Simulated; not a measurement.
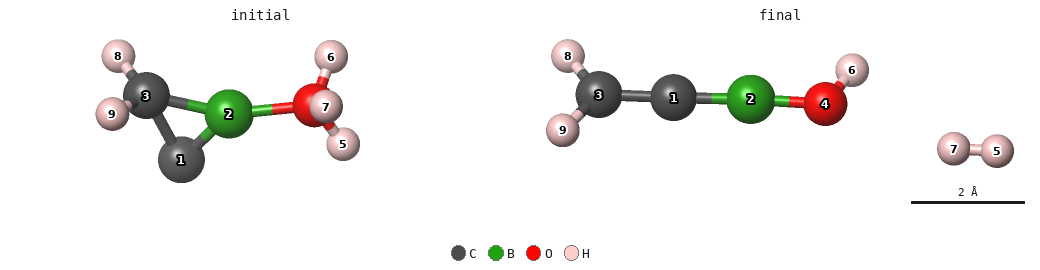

The structure of C$_{2}$H$_{5}$BO before (left) and after (right) a relaxation, at one scale.

A ball-and-stick model, seen at a tilt.



These are results of RKS PBE-D4/def2-SVP, not measurements. Settings: force threshold 0.03 eV/Å; at most 250 steps.

Describe what moved and what it gained.

The largest move after the best rigid fit is that of H5, 2.60 Å. By element the largest moves are H 2.60 Å, C 1.36 Å, B 0.26 Å, O 0.21 Å. Among the contacts that change: O4–H5 0.970 → 3.248 Å, O4–H7 0.970 → 2.522 Å, B2–C3 1.515 → 2.707 Å, H5–H7 1.577 → 0.770 Å. New bonds form, among them: H5–H7 (1.58 → 0.77 Å). Bonds break, among them: B2–C3 (1.51 → 2.71 Å), O4–H5 (0.97 → 3.25 Å), O4–H7 (0.97 → 2.52 Å). Bond angles that change, for instance: B2–C1–C3 64.4° → 178.6°, C1–B2–O4 139.0° → 176.8°, C1–C3–H8 112.6° → 122.8°. After 51 accepted moves (60 points after the start) the energy has fallen by 215.7 kcal/mol. The largest force component goes from 4.6 to 0.023 eV/Å. The line search rejected the trial steps at points 25, 28, 34, 37, 41, 43, 49, 50 and more of the run, counted from 0. The forces were under the threshold at step 33 (counted from 0), but the run went on from there. The run took 58 s on 2 threads of Arm Neoverse V2 (shared host).
